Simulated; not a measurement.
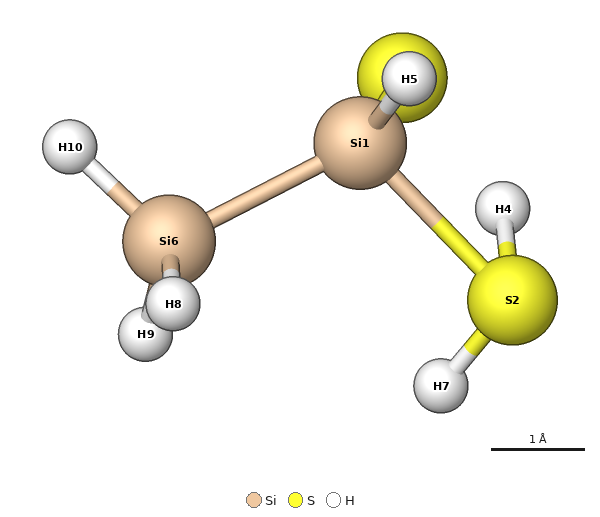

**Figure 1.** The input geometry (ball-and-stick view, seen at a tilt; atoms are numbered from 1 in the order of the input).

**Si2H6S2: molecular dynamics (part 1 of 3)**

Si2H6S2, computed with RHF/cc-pVDZ.

It belongs to a series of runs on one base structure; here: dynamics from the highest image of the converged band. Figures and captions count atoms from 1; the log counts them from 0 in places.

Input file:
```yaml
crystal:
  periodic: [false, false, false]
  atoms:
    - { symbol: Si, position_ang: [-0.520282, -0.31567, -0.760395] }
    - { symbol: S, position_ang: [1.266833, 1.032115, -1.575647] }
    - { symbol: S, position_ang: [0.402985, -2.010012, -1.49664] }
    - { symbol: H, position_ang: [1.353616, -0.472786, -1.902927] }
    - { symbol: H, position_ang: [-1.646405, 0.296159, -1.510152] }
    - { symbol: Si, position_ang: [-0.703734, 0.074323, 1.572913] }
    - { symbol: H, position_ang: [2.062085, 0.948175, -0.498307] }
    - { symbol: H, position_ang: [-1.12515, 1.477183, 1.832888] }
    - { symbol: H, position_ang: [0.621539, -0.169291, 2.200092] }
    - { symbol: H, position_ang: [-1.711488, -0.860198, 2.138274] }
basis:
  gaussian: { orbitals: cc-pVDZ }
hamiltonian:
  xc: hf
md:
  timestep: 0.5
  n_steps: 200
  ensemble: nve
  temperature: 300.0
  initial_velocities: maxwell_boltzmann
  seed: 7879
```

Run on 2 threads of AMD EPYC (Zen 5), 16 GiB of memory available, shared host.

Command:
```bash
dft run input.yaml --threads 2 --pin off --max-ram 3072MiB --backend cpu --events-out ev --progress --plain --runs-dir out
```

Log:
```
Engine: dft, x86_64-unknown-linux-gnu
Functional definition: HF
  exchange = exact_x
  correlation = 0
1149 factors; integrals over basis functions are off by at most 3.7e-4 eV
mean field evaluation 1: about -37451.3856 eV, gradient 2.2e1 eV
mean field evaluation 2: about -37451.4419 eV, gradient 2.2e1 eV
mean field evaluation 4: about -37453.6264 eV, gradient 2.8e0 eV
mean field evaluation 8: about -37453.6716 eV, gradient 1.2e-4 eV
mean field -37453.67158702 eV, -1376.3970438126 hartree, gradient 1.5e-5 eV, S^2 0.000000; 0 other end points of the search recorded, 0 dependent functions left out
the calculation of the forces begins
reference -37453.67158702 eV, -1376.3970438126 hartree; 33, 33 occupied and 69, 69 virtual orbitals, 1149 factors
md step     0: t =     0.00 fs  T =   300.0 K  F+E_penalty+E_count = -37453.67158702 eV  E_kin = 0.310224 eV  conserved = -37453.36136302 eV  (35 SCF iters)
these checks for a lower state are left out or cut short: starts, cluster_reference, orbital_swaps, neighbouring_geometries, increment
1149 factors; integrals over basis functions are off by at most 3.7e-4 eV
mean field evaluation 16: about -37453.6710 eV, gradient 1.4e-3 eV
mean field -37453.67098146 eV, -1376.3970215586 hartree, gradient 1.6e-5 eV, S^2 0.000000; 0 other end points of the search recorded, 0 dependent functions left out
the calculation of the forces begins
reference -37453.67098146 eV, -1376.3970215586 hartree; 33, 33 occupied and 69, 69 virtual orbitals, 1149 factors
md step     1: t =     0.50 fs  T =   299.4 K  F+E_penalty+E_count = -37453.67098146 eV  E_kin = 0.309639 eV  conserved = -37453.36134203 eV  (35 SCF iters)
[... from here on the SCF iterations and repeated set-up lines of each step are left out, up to the last step ...]
md step     2: t =     1.00 fs  T =   298.0 K  F+E_penalty+E_count = -37453.66950300 eV  E_kin = 0.308204 eV  conserved = -37453.36129883 eV  (35 SCF iters)
md step     3: t =     1.50 fs  T =   296.5 K  F+E_penalty+E_count = -37453.66780558 eV  E_kin = 0.306571 eV  conserved = -37453.36123474 eV  (36 SCF iters)
md step     4: t =     2.00 fs  T =   295.7 K  F+E_penalty+E_count = -37453.66687912 eV  E_kin = 0.305727 eV  conserved = -37453.36115199 eV  (36 SCF iters)
md step     5: t =     2.50 fs  T =   296.8 K  F+E_penalty+E_count = -37453.66801099 eV  E_kin = 0.306958 eV  conserved = -37453.36105320 eV  (34 SCF iters)
md step     6: t =     3.00 fs  T =   301.5 K  F+E_penalty+E_count = -37453.67274528 eV  E_kin = 0.311805 eV  conserved = -37453.36094071 eV  (33 SCF iters)
md step     7: t =     3.50 fs  T =   311.4 K  F+E_penalty+E_count = -37453.68286148 eV  E_kin = 0.322049 eV  conserved = -37453.36081298 eV  (33 SCF iters)
md step     8: t =     4.00 fs  T =   328.5 K  F+E_penalty+E_count = -37453.70039919 eV  E_kin = 0.339732 eV  conserved = -37453.36066754 eV  (33 SCF iters)
md step     9: t =     4.50 fs  T =   355.1 K  F+E_penalty+E_count = -37453.72771508 eV  E_kin = 0.367212 eV  conserved = -37453.36050357 eV  (34 SCF iters)
md step    10: t =     5.00 fs  T =   393.8 K  F+E_penalty+E_count = -37453.76752490 eV  E_kin = 0.407194 eV  conserved = -37453.36033117 eV  (34 SCF iters)
md step    11: t =     5.50 fs  T =   447.4 K  F+E_penalty+E_count = -37453.82279848 eV  E_kin = 0.462611 eV  conserved = -37453.36018788 eV  (33 SCF iters)
md step    12: t =     6.00 fs  T =   518.4 K  F+E_penalty+E_count = -37453.89626935 eV  E_kin = 0.536106 eV  conserved = -37453.36016295 eV  (33 SCF iters)
md step    13: t =     6.50 fs  T =   608.1 K  F+E_penalty+E_count = -37453.98921201 eV  E_kin = 0.628789 eV  conserved = -37453.36042298 eV  (33 SCF iters)
md step    14: t =     7.00 fs  T =   713.6 K  F+E_penalty+E_count = -37454.09914378 eV  E_kin = 0.737931 eV  conserved = -37453.36121250 eV  (33 SCF iters)
md step    15: t =     7.50 fs  T =   825.6 K  F+E_penalty+E_count = -37454.21648958 eV  E_kin = 0.853706 eV  conserved = -37453.36278335 eV  (33 SCF iters)
md step    16: t =     8.00 fs  T =   924.7 K  F+E_penalty+E_count = -37454.32136741 eV  E_kin = 0.956192 eV  conserved = -37453.36517523 eV  (32 SCF iters)
md step    17: t =     8.50 fs  T =   982.5 K  F+E_penalty+E_count = -37454.38381551 eV  E_kin = 1.015999 eV  conserved = -37453.36781666 eV  (32 SCF iters)
md step    18: t =     9.00 fs  T =   971.0 K  F+E_penalty+E_count = -37454.37319989 eV  E_kin = 1.004063 eV  conserved = -37453.36913704 eV  (31 SCF iters)
md step    19: t =     9.50 fs  T =   884.3 K  F+E_penalty+E_count = -37454.28141478 eV  E_kin = 0.914428 eV  conserved = -37453.36698630 eV  (32 SCF iters)
md step    20: t =    10.00 fs  T =   764.5 K  F+E_penalty+E_count = -37454.15151278 eV  E_kin = 0.790561 eV  conserved = -37453.36095142 eV  (34 SCF iters)
md step    21: t =    10.50 fs  T =   699.2 K  F+E_penalty+E_count = -37454.07811382 eV  E_kin = 0.723045 eV  conserved = -37453.35506855 eV  (31 SCF iters)
md step    22: t =    11.00 fs  T =   765.9 K  F+E_penalty+E_count = -37454.14721281 eV  E_kin = 0.792033 eV  conserved = -37453.35517998 eV  (30 SCF iters)
md step    23: t =    11.50 fs  T =   962.4 K  F+E_penalty+E_count = -37454.35669724 eV  E_kin = 0.995198 eV  conserved = -37453.36149906 eV  (31 SCF iters)
md step    24: t =    12.00 fs  T =  1204.6 K  F+E_penalty+E_count = -37454.61392865 eV  E_kin = 1.245648 eV  conserved = -37453.36828077 eV  (31 SCF iters)
md step    25: t =    12.50 fs  T =  1395.5 K  F+E_penalty+E_count = -37454.81422906 eV  E_kin = 1.443043 eV  conserved = -37453.37118589 eV  (31 SCF iters)
md step    26: t =    13.00 fs  T =  1484.2 K  F+E_penalty+E_count = -37454.90508139 eV  E_kin = 1.534734 eV  conserved = -37453.37034775 eV  (30 SCF iters)
md step    27: t =    13.50 fs  T =  1471.7 K  F+E_penalty+E_count = -37454.88966661 eV  E_kin = 1.521852 eV  conserved = -37453.36781504 eV  (31 SCF iters)
md step    28: t =    14.00 fs  T =  1387.2 K  F+E_penalty+E_count = -37454.79969697 eV  E_kin = 1.434522 eV  conserved = -37453.36517529 eV  (31 SCF iters)
md step    29: t =    14.50 fs  T =  1265.5 K  F+E_penalty+E_count = -37454.67172565 eV  E_kin = 1.308638 eV  conserved = -37453.36308799 eV  (32 SCF iters)
md step    30: t =    15.00 fs  T =  1135.7 K  F+E_penalty+E_count = -37454.53607617 eV  E_kin = 1.174431 eV  conserved = -37453.36164509 eV  (31 SCF iters)
md step    31: t =    15.50 fs  T =  1019.0 K  F+E_penalty+E_count = -37454.41441434 eV  E_kin = 1.053689 eV  conserved = -37453.36072562 eV  (32 SCF iters)
md step    32: t =    16.00 fs  T =   929.1 K  F+E_penalty+E_count = -37454.32092071 eV  E_kin = 0.960742 eV  conserved = -37453.36017896 eV  (32 SCF iters)
md step    33: t =    16.50 fs  T =   874.5 K  F+E_penalty+E_count = -37454.26422295 eV  E_kin = 0.904334 eV  conserved = -37453.35988932 eV  (31 SCF iters)
md step    34: t =    17.00 fs  T =   859.9 K  F+E_penalty+E_count = -37454.24898485 eV  E_kin = 0.889197 eV  conserved = -37453.35978830 eV  (32 SCF iters)
md step    35: t =    17.50 fs  T =   886.8 K  F+E_penalty+E_count = -37454.27686428 eV  E_kin = 0.917011 eV  conserved = -37453.35985344 eV  (31 SCF iters)
md step    36: t =    18.00 fs  T =   954.2 K  F+E_penalty+E_count = -37454.34682080 eV  E_kin = 0.986714 eV  conserved = -37453.36010724 eV  (31 SCF iters)
md step    37: t =    18.50 fs  T =  1058.1 K  F+E_penalty+E_count = -37454.45478660 eV  E_kin = 1.094167 eV  conserved = -37453.36061917 eV  (32 SCF iters)
md step    38: t =    19.00 fs  T =  1190.6 K  F+E_penalty+E_count = -37454.59267883 eV  E_kin = 1.231170 eV  conserved = -37453.36150931 eV  (32 SCF iters)
md step    39: t =    19.50 fs  T =  1338.2 K  F+E_penalty+E_count = -37454.74673775 eV  E_kin = 1.383793 eV  conserved = -37453.36294445 eV  (31 SCF iters)
md step    40: t =    20.00 fs  T =  1479.9 K  F+E_penalty+E_count = -37454.89537605 eV  E_kin = 1.530290 eV  conserved = -37453.36508631 eV  (32 SCF iters)
md step    41: t =    20.50 fs  T =  1585.5 K  F+E_penalty+E_count = -37455.00748187 eV  E_kin = 1.639559 eV  conserved = -37453.36792262 eV  (31 SCF iters)
md step    42: t =    21.00 fs  T =  1617.9 K  F+E_penalty+E_count = -37455.04390274 eV  E_kin = 1.673010 eV  conserved = -37453.37089259 eV  (32 SCF iters)
md step    43: t =    21.50 fs  T =  1542.6 K  F+E_penalty+E_count = -37454.96761428 eV  E_kin = 1.595222 eV  conserved = -37453.37239235 eV  (31 SCF iters)
md step    44: t =    22.00 fs  T =  1352.6 K  F+E_penalty+E_count = -37454.76862512 eV  E_kin = 1.398673 eV  conserved = -37453.36995220 eV  (31 SCF iters)
md step    45: t =    22.50 fs  T =  1097.9 K  F+E_penalty+E_count = -37454.49794594 eV  E_kin = 1.135341 eV  conserved = -37453.36260463 eV  (31 SCF iters)
md step    46: t =    23.00 fs  T =   889.7 K  F+E_penalty+E_count = -37454.27461056 eV  E_kin = 0.920067 eV  conserved = -37453.35454348 eV  (31 SCF iters)
md step    47: t =    23.50 fs  T =   838.3 K  F+E_penalty+E_count = -37454.21999096 eV  E_kin = 0.866848 eV  conserved = -37453.35314318 eV  (33 SCF iters)
md step    48: t =    24.00 fs  T =   962.3 K  F+E_penalty+E_count = -37454.35483808 eV  E_kin = 0.995105 eV  conserved = -37453.35973338 eV  (31 SCF iters)
md step    49: t =    24.50 fs  T =  1173.4 K  F+E_penalty+E_count = -37454.58105162 eV  E_kin = 1.213350 eV  conserved = -37453.36770124 eV  (31 SCF iters)
md step    50: t =    25.00 fs  T =  1354.9 K  F+E_penalty+E_count = -37454.77248117 eV  E_kin = 1.401063 eV  conserved = -37453.37141855 eV  (31 SCF iters)
md step    51: t =    25.50 fs  T =  1439.4 K  F+E_penalty+E_count = -37454.85915439 eV  E_kin = 1.488416 eV  conserved = -37453.37073855 eV  (31 SCF iters)
md step    52: t =    26.00 fs  T =  1420.7 K  F+E_penalty+E_count = -37454.83720174 eV  E_kin = 1.469166 eV  conserved = -37453.36803564 eV  (32 SCF iters)
md step    53: t =    26.50 fs  T =  1327.4 K  F+E_penalty+E_count = -37454.73787962 eV  E_kin = 1.372689 eV  conserved = -37453.36519018 eV  (32 SCF iters)
md step    54: t =    27.00 fs  T =  1195.5 K  F+E_penalty+E_count = -37454.59925794 eV  E_kin = 1.236284 eV  conserved = -37453.36297418 eV  (31 SCF iters)
md step    55: t =    27.50 fs  T =  1055.4 K  F+E_penalty+E_count = -37454.45289700 eV  E_kin = 1.091414 eV  conserved = -37453.36148300 eV  (32 SCF iters)
md step    56: t =    28.00 fs  T =   928.7 K  F+E_penalty+E_count = -37454.32092689 eV  E_kin = 0.960362 eV  conserved = -37453.36056460 eV  (33 SCF iters)
md step    57: t =    28.50 fs  T =   829.1 K  F+E_penalty+E_count = -37454.21743585 eV  E_kin = 0.857399 eV  conserved = -37453.36003702 eV  (34 SCF iters)
md step    58: t =    29.00 fs  T =   764.9 K  F+E_penalty+E_count = -37454.15075601 eV  E_kin = 0.790994 eV  conserved = -37453.35976151 eV  (34 SCF iters)
md step    59: t =    29.50 fs  T =   740.4 K  F+E_penalty+E_count = -37454.12533965 eV  E_kin = 0.765682 eV  conserved = -37453.35965773 eV  (34 SCF iters)
md step    60: t =    30.00 fs  T =   757.4 K  F+E_penalty+E_count = -37454.14288539 eV  E_kin = 0.783186 eV  conserved = -37453.35969982 eV  (33 SCF iters)
md step    61: t =    30.50 fs  T =   815.0 K  F+E_penalty+E_count = -37454.20270181 eV  E_kin = 0.842789 eV  conserved = -37453.35991292 eV  (34 SCF iters)
md step    62: t =    31.00 fs  T =   910.0 K  F+E_penalty+E_count = -37454.30134383 eV  E_kin = 0.940972 eV  conserved = -37453.36037178 eV  (35 SCF iters)
md step    63: t =    31.50 fs  T =  1035.1 K  F+E_penalty+E_count = -37454.43154594 eV  E_kin = 1.070345 eV  conserved = -37453.36120117 eV  (33 SCF iters)
md step    64: t =    32.00 fs  T =  1177.8 K  F+E_penalty+E_count = -37454.58051126 eV  E_kin = 1.217952 eV  conserved = -37453.36255881 eV  (32 SCF iters)
md step    65: t =    32.50 fs  T =  1318.4 K  F+E_penalty+E_count = -37454.72789242 eV  E_kin = 1.363321 eV  conserved = -37453.36457115 eV  (31 SCF iters)
md step    66: t =    33.00 fs  T =  1428.7 K  F+E_penalty+E_count = -37454.84458483 eV  E_kin = 1.477431 eV  conserved = -37453.36715345 eV  (32 SCF iters)
md step    67: t =    33.50 fs  T =  1475.2 K  F+E_penalty+E_count = -37454.89512868 eV  E_kin = 1.525464 eV  conserved = -37453.36966419 eV  (31 SCF iters)
md step    68: t =    34.00 fs  T =  1429.4 K  F+E_penalty+E_count = -37454.84862339 eV  E_kin = 1.478069 eV  conserved = -37453.37055414 eV  (22 SCF iters)
md step    69: t =    34.50 fs  T =  1290.2 K  F+E_penalty+E_count = -37454.70201222 eV  E_kin = 1.334212 eV  conserved = -37453.36780005 eV  (22 SCF iters)
md step    70: t =    35.00 fs  T =  1108.0 K  F+E_penalty+E_count = -37454.50695127 eV  E_kin = 1.145747 eV  conserved = -37453.36120379 eV  (23 SCF iters)
md step    71: t =    35.50 fs  T =   978.6 K  F+E_penalty+E_count = -37454.36688275 eV  E_kin = 1.011904 eV  conserved = -37453.35497901 eV  (22 SCF iters)
md step    72: t =    36.00 fs  T =   985.2 K  F+E_penalty+E_count = -37454.37375897 eV  E_kin = 1.018815 eV  conserved = -37453.35494411 eV  (23 SCF iters)
md step    73: t =    36.50 fs  T =  1128.5 K  F+E_penalty+E_count = -37454.52807946 eV  E_kin = 1.166916 eV  conserved = -37453.36116341 eV  (23 SCF iters)
md step    74: t =    37.00 fs  T =  1325.1 K  F+E_penalty+E_count = -37454.73807116 eV  E_kin = 1.370228 eV  conserved = -37453.36784356 eV  (23 SCF iters)
md step    75: t =    37.50 fs  T =  1478.2 K  F+E_penalty+E_count = -37454.89927007 eV  E_kin = 1.528588 eV  conserved = -37453.37068218 eV  (23 SCF iters)
md step    76: t =    38.00 fs  T =  1536.7 K  F+E_penalty+E_count = -37454.95890481 eV  E_kin = 1.589082 eV  conserved = -37453.36982323 eV  (23 SCF iters)
md step    77: t =    38.50 fs  T =  1501.2 K  F+E_penalty+E_count = -37454.91961498 eV  E_kin = 1.552316 eV  conserved = -37453.36729861 eV  (32 SCF iters)
md step    78: t =    39.00 fs  T =  1400.1 K  F+E_penalty+E_count = -37454.81252346 eV  E_kin = 1.447839 eV  conserved = -37453.36468407 eV  (32 SCF iters)
md step    79: t =    39.50 fs  T =  1267.8 K  F+E_penalty+E_count = -37454.67359461 eV  E_kin = 1.310956 eV  conserved = -37453.36263904 eV  (33 SCF iters)
md step    80: t =    40.00 fs  T =  1132.6 K  F+E_penalty+E_count = -37454.53245878 eV  E_kin = 1.171203 eV  conserved = -37453.36125535 eV  (33 SCF iters)
md step    81: t =    40.50 fs  T =  1014.9 K  F+E_penalty+E_count = -37454.40989094 eV  E_kin = 1.049481 eV  conserved = -37453.36040958 eV  (33 SCF iters)
md step    82: t =    41.00 fs  T =   927.4 K  F+E_penalty+E_count = -37454.31896496 eV  E_kin = 0.959020 eV  conserved = -37453.35994513 eV  (34 SCF iters)
md step    83: t =    41.50 fs  T =   877.4 K  F+E_penalty+E_count = -37454.26704521 eV  E_kin = 0.907306 eV  conserved = -37453.35973905 eV  (35 SCF iters)
md step    84: t =    42.00 fs  T =   868.2 K  F+E_penalty+E_count = -37454.25747485 eV  E_kin = 0.897757 eV  conserved = -37453.35971745 eV  (35 SCF iters)
md step    85: t =    42.50 fs  T =   900.1 K  F+E_penalty+E_count = -37454.29063086 eV  E_kin = 0.930776 eV  conserved = -37453.35985512 eV  (34 SCF iters)
md step    86: t =    43.00 fs  T =   971.0 K  F+E_penalty+E_count = -37454.36428800 eV  E_kin = 1.004110 eV  conserved = -37453.36017768 eV  (33 SCF iters)
md step    87: t =    43.50 fs  T =  1075.8 K  F+E_penalty+E_count = -37454.47326491 eV  E_kin = 1.112500 eV  conserved = -37453.36076458 eV  (34 SCF iters)
md step    88: t =    44.00 fs  T =  1205.5 K  F+E_penalty+E_count = -37454.60831977 eV  E_kin = 1.246568 eV  conserved = -37453.36175204 eV  (32 SCF iters)
md step    89: t =    44.50 fs  T =  1345.2 K  F+E_penalty+E_count = -37454.75432392 eV  E_kin = 1.391009 eV  conserved = -37453.36331524 eV  (33 SCF iters)
md step    90: t =    45.00 fs  T =  1472.3 K  F+E_penalty+E_count = -37454.88810436 eV  E_kin = 1.522517 eV  conserved = -37453.36558732 eV  (33 SCF iters)
md step    91: t =    45.50 fs  T =  1555.9 K  F+E_penalty+E_count = -37454.97737886 eV  E_kin = 1.608950 eV  conserved = -37453.36842856 eV  (33 SCF iters)
md step    92: t =    46.00 fs  T =  1560.2 K  F+E_penalty+E_count = -37454.98436506 eV  E_kin = 1.613372 eV  conserved = -37453.37099312 eV  (23 SCF iters)
md step    93: t =    46.50 fs  T =  1459.1 K  F+E_penalty+E_count = -37454.88015016 eV  E_kin = 1.508807 eV  conserved = -37453.37134362 eV  (23 SCF iters)
md step    94: t =    47.00 fs  T =  1263.3 K  F+E_penalty+E_count = -37454.67357341 eV  E_kin = 1.306349 eV  conserved = -37453.36722453 eV  (23 SCF iters)
md step    95: t =    47.50 fs  T =  1045.3 K  F+E_penalty+E_count = -37454.44010650 eV  E_kin = 1.080927 eV  conserved = -37453.35917982 eV  (23 SCF iters)
md step    96: t =    48.00 fs  T =   921.8 K  F+E_penalty+E_count = -37454.30634752 eV  E_kin = 0.953258 eV  conserved = -37453.35308929 eV  (32 SCF iters)
md step    97: t =    48.50 fs  T =   974.7 K  F+E_penalty+E_count = -37454.36292837 eV  E_kin = 1.007878 eV  conserved = -37453.35505063 eV  (33 SCF iters)
md step    98: t =    49.00 fs  T =  1177.7 K  F+E_penalty+E_count = -37454.58086041 eV  E_kin = 1.217794 eV  conserved = -37453.36306601 eV  (32 SCF iters)
md step    99: t =    49.50 fs  T =  1420.4 K  F+E_penalty+E_count = -37454.83868837 eV  E_kin = 1.468769 eV  conserved = -37453.36991947 eV  (32 SCF iters)
md step   100: t =    50.00 fs  T =  1597.5 K  F+E_penalty+E_count = -37455.02383938 eV  E_kin = 1.651892 eV  conserved = -37453.37194721 eV  (31 SCF iters)
md step   101: t =    50.50 fs  T =  1664.2 K  F+E_penalty+E_count = -37455.09120249 eV  E_kin = 1.720890 eV  conserved = -37453.37031238 eV  (32 SCF iters)
md step   102: t =    51.00 fs  T =  1630.0 K  F+E_penalty+E_count = -37455.05293942 eV  E_kin = 1.685547 eV  conserved = -37453.36739270 eV  (31 SCF iters)
md step   103: t =    51.50 fs  T =  1528.7 K  F+E_penalty+E_count = -37454.94549324 eV  E_kin = 1.580827 eV  conserved = -37453.36466632 eV  (33 SCF iters)
md step   104: t =    52.00 fs  T =  1396.2 K  F+E_penalty+E_count = -37454.80644485 eV  E_kin = 1.443817 eV  conserved = -37453.36262768 eV  (33 SCF iters)
md step   105: t =    52.50 fs  T =  1261.1 K  F+E_penalty+E_count = -37454.66537022 eV  E_kin = 1.304101 eV  conserved = -37453.36126956 eV  (33 SCF iters)
```

The run behind this (10 atoms in its input) took 2.6 min (wall time) on 2 threads of AMD EPYC 9R45 (Zen 5). The machine was shared with other jobs. The program was a development build.
